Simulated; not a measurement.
## Single-point calculation, with input and output: YbMn₂Ge₂ (part 1 of 3)

YbMn₂Ge₂ (I4/mmm, 5 atoms in the cell), computed with DFT PBEsol, scalar-relativistic, plane waves, PAW, spin-polarised.

The structure was built on a prototype by a generator; it need not be a known phase. Figures and captions count atoms from 1; the log counts them from 0 in places.

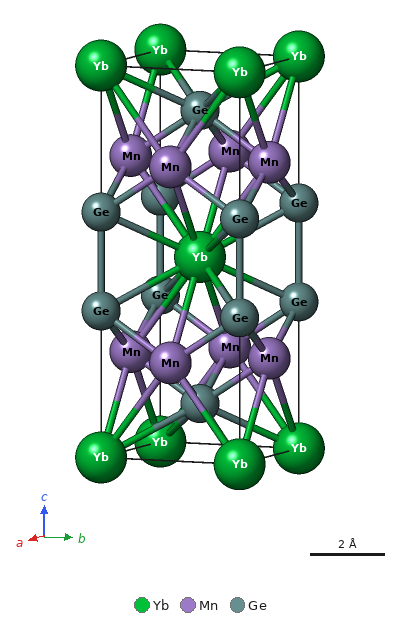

Figure 1. The structure as given in the input (ball-and-stick view of the cell 2 times as large as that of the calculation, set on its symmetry axes, seen slightly off an axis). An atom can appear more than once, as a periodic image.

Results in brief

- outcome: converged
- space group (tolerance 0.01 Å): I4/mmm (139)
- electrons treated: 82
- free energy: −29922.7621 eV
- Fermi energy: 13.344 eV
- gap on the k-point mesh: none (metallic)
- net moment of the cell: 4.34 μB
- integrated absolute moment: 5.12 μB
- pressure: −9.36 GPa
- largest force (length of the vector): 0.064 eV/Å
- hardware: 8 threads of Intel Xeon (Granite Rapids), 32 GiB of memory available, shared host
- wall time: 6.6 s (CPU time 42 s)
- peak memory: 0.77 GiB

The electronic state found may not be the lowest one. The cell is under a tension of 9.4 GPa at this level, so it is not at its equilibrium volume.

Input file
```yaml
crystal:
  lattice:
    - [-2.05057306, 2.05057306, 5.37006509]
    - [2.05057306, -2.05057306, 5.37006509]
    - [2.05057306, 2.05057306, -5.37006509]
  atoms:
    - { symbol: Yb, position: [0.0, 0.0, 0.0] }
    - { symbol: Mn, position: [0.75, 0.25, 0.5], spin: 3.5 }
    - { symbol: Mn, position: [0.25, 0.75, 0.5], spin: 3.5 }
    - { symbol: Ge, position: [0.374, 0.374, 0.0] }
    - { symbol: Ge, position: [0.626, 0.626, 0.0] }
basis:
  ecutwfc: 420
kpoints:
  mp_grid: { grid: [6, 6, 6] }
hamiltonian:
  xc: pbesol
scf:
  occupations: { method: gaussian, width: 0.1 }
  lower_state_search: "off"
output:
  forces: true
  stress: true
  eigenvalues: true
  populations: true
  hubbard: { sites: [{ species: Yb, l: f }] }
magnetization:
  spin_polarized: true
```

Run as:
```bash
dft run input.yaml --threads 8 --pin off --max-ram 14336MiB --backend cpu --events-out ev --progress --plain --runs-dir out
```

The program's output
```
basis.fft_grid_basis auto: the FFT boxes are laid along the combinations [[1, 0, 1], [0, 1, 1], [0, 0, 1]] of the cell's own vectors, 4.101, 4.101 and 6.103 Å long. The dense box has 30×30×45 points. Along the cell's own vectors, as sized, it would have 45×45×45, 2.25 times as many. Of the 16 symmetry operations that the crystal satisfies within crystal.symmetry.tolerance (time reversal apart; of a slab, those that keep its plane) the dense box along the cell's own vectors carries 16, and the one as laid loses 12 of those. basis.fft_grid_basis: typed keeps the cell's own vectors: state it where this run's energies or levels are differenced outside the engine with another run's, or held beside a run that keeps those vectors.
Yb: projections on atomic orbitals take those of the free atom [Kr 4d10] 4f14 5s2 5p6 5d0 6s2, of charge +0.00 (hamiltonian.pseudopotentials.projection_atoms); the dataset's partial waves leave at most 1.5e-4 of an orbital's norm unspanned inside its sphere
Engine: dft, x86_64-unknown-linux-gnu
Pseudopotentials: kind: paw
Pseudopotential: Yb, paw, valence charge 24, recommended cutoff 420 eV (normal), Yb.paw
Pseudopotential: Mn, paw, valence charge 15, recommended cutoff 420 eV (normal), Mn.paw
Pseudopotential: Ge, paw, valence charge 14, recommended cutoff 420 eV (normal), Ge.paw
Functional definition: PBEsol
  exchange = pbesol_x
  correlation = pbesol_c
Crystal: 5 atoms, lattice volume = 90.321 Å³
Basis set: ecut = 420 eV, 1749 PW (Γ), FFT grids on a1+a3, a2+a3, a3, exchange–correlation on 60×60×90 points (8 copies of the dense FFT grid, shifted against one another)
Bands: 54, of which v1, the nominal top of the filled ones, is band 41 counted from 1 (40 counted from 0)
Symmetry: 16 space group operations
Space group: I4/mmm (ITA 139), of the structure as read, at distance tolerance 4.5e-5 Å
Magnetic group: BNS 139.531 (UNI 1191), of the structure as read, at distance tolerance 4.5e-5 Å
k-points: 30 of 216
Non-local potential: Yb, projectors of the file, l = 0: 3, l = 1: 2, l = 2: 2, l = 3: 3
Non-local potential: Mn, projectors of the file, l = 0: 3, l = 1: 2, l = 2: 3, l = 3: 1
Non-local potential: Ge, projectors of the file, l = 0: 2, l = 1: 2, l = 2: 3, l = 3: 1
PAW form: soft (Blöchl's): semilocal exchange-correlation on the pseudo side does not see the compensation charge
PAW frozen core: Yb, regenerated for the run's functional, and the local potential with it (the file was generated under x = pbe(κ = 0.804, μ = 0.2195149727645171), c = pbe(β = 0.06672455060314922))
PAW frozen core: Mn, regenerated for the run's functional, and the local potential with it (the file was generated under x = pbe(κ = 0.804, μ = 0.2195149727645171), c = pbe(β = 0.06672455060314922))
PAW frozen core: Ge, regenerated for the run's functional, and the local potential with it (the file was generated under x = pbe(κ = 0.804, μ = 0.2195149727645171), c = pbe(β = 0.06672455060314922))
PAW one-centre angular grid: Yb, 590 points (default); XC on 64 Gauss nodes
PAW one-centre angular grid: Mn, 590 points (default); XC on 64 Gauss nodes
PAW one-centre angular grid: Ge, 590 points (default); XC on 64 Gauss nodes
Initial density: superposition of atomic densities (chi_scale 0.1, normalization cell)
Starting moments: Σ|m| = 7 μB on 2 of 5 sites
Initial wavefunctions: pseudopotential atomic-orbital guess
Functional: x = pbesol(κ = 0.804, μ = 0.12345679012345678), c = pbesol(β = 0.046)
```
